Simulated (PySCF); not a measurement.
**F$_{6}$Si$_{3}$: density, localisation and related maps**

Input

```
{"job": {"kind": "nmr", "xc": "PBE0", "basis": "pcSseg-1"}, "charge": 0, "multiplicity": 1}
Si    -0.295251     0.919294    -0.974736
F     -0.042748     0.681684    -2.552238
F     -0.944170     2.387836    -0.807412
Si    -0.929755    -0.932958     0.390356
F     -1.233598    -2.406727    -0.192414
F     -1.968298    -0.663078     1.597728
Si     1.267158    -0.012452     0.575233
F      2.554445    -0.822381     0.032690
F      1.724968     0.779342     1.905143
```

Command:

```sh
OMP_NUM_THREADS=1 python probes_run.py task.json out
```

Geometry: PBE0-D3(BJ)/def2-SVP.

Level of theory: PBE0/pcSseg-1, SCF density, gas phase, non-relativistic in PySCF 2.14.0.

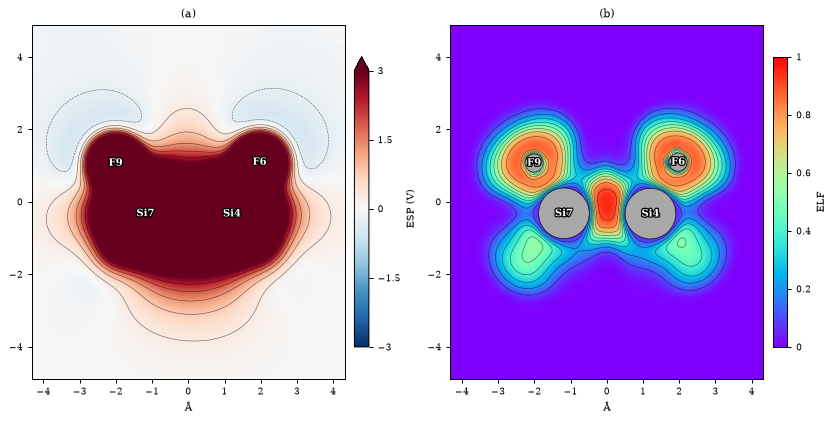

Figure 1. (a) electrostatic potential; (b) ELF on the plane of atoms Si4, Si7 and F9. Grey discs cover the atomic cores in the ELF map.

What do the fields say about this system?

Answer.
- Atoms in the plane: Si and F.
- Si–F (1.62 Å): the ELF peaks at about 0.80 in the valence shell of F, 0.5 Å from its nucleus, and is about 0.50 at the midpoint.
- Si–Si (2.39 Å): the ELF peaks at about 0.95 between the atoms, as expected for a shared electron pair.
- The ELF also peaks beside F9 and F6, away from the bonds: lone-pair regions.
- In this plane, outside the dense part of the molecule, the potential is most negative (−0.5 V) near F6.

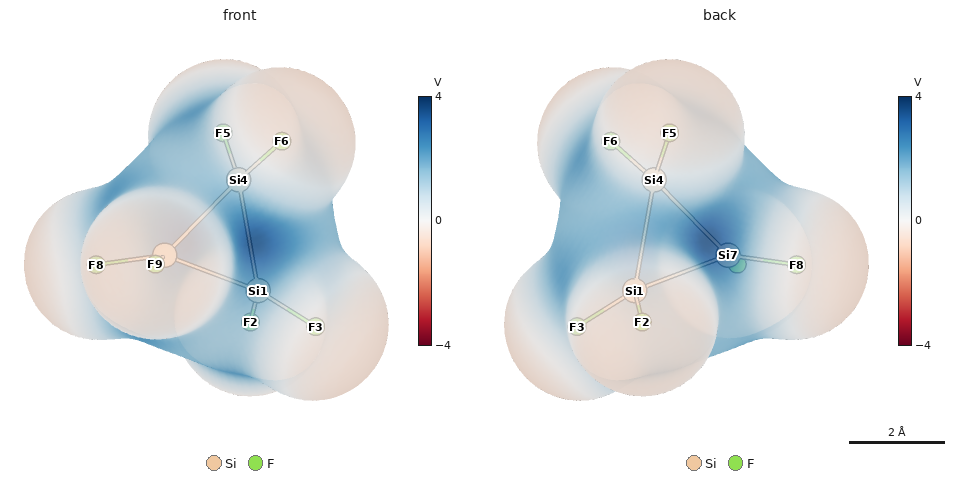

Figure 2. The molecular electrostatic potential painted on the density surface at 0.002 e/bohr³, seen from the front and from behind; the colour scale runs from red (negative) to blue (positive).

Which sites attract a positive test charge, and which a negative one?

Answer. A positive charge is drawn to the negative regions and a negative charge to the positive ones. The most negative region (about −0.5 V) lies over the F atoms, the most positive (about +3.4 V) over Si1, Si4 and Si7.

How polar is the molecule by this calculation?

Answer. Its dipole moment is 0.02 D.

Cost: the PBE0/pcSseg-1 NMR shielding run behind this (9 atoms in its input) needed 75 s on one thread of Intel Xeon at 2.5 GHz, with a peak memory of 1 GiB. The host was shared with other jobs, which can slow a run.
